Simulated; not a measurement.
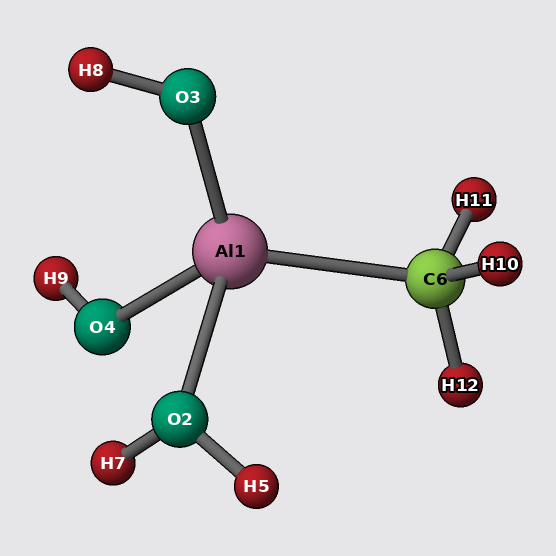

The questions are on Mulliken charges. The geometry was computed by an optimisation with PBE0-D4/def2-TZVP. Properties computed with RKS PBE0-D4/def2-TZVP.

Question: Which atom carries the highest charge (most positive or least negative)?

Answer: Al1 (0.60 e).

Question: And the lowest?

Answer: O4, C6 (−0.65 e).

List the Mulliken charges.

```
atom  value (e)
 Al1       0.60
  O2      −0.48
  O3      −0.58
  O4      −0.65
  H5       0.37
  C6      −0.65
  H7       0.38
  H8       0.30
  H9       0.31
 H10       0.14
 H11       0.14
 H12       0.12
```

Mulliken values depend strongly on the basis set and can even reverse the polarity of a bond.

Time and hardware: the PBE0-D4/def2-TZVP run behind this (12 atoms in its input) took 36 s on 8 threads of Intel Xeon at 2.6 GHz. The host was shared, and the program was a development build.
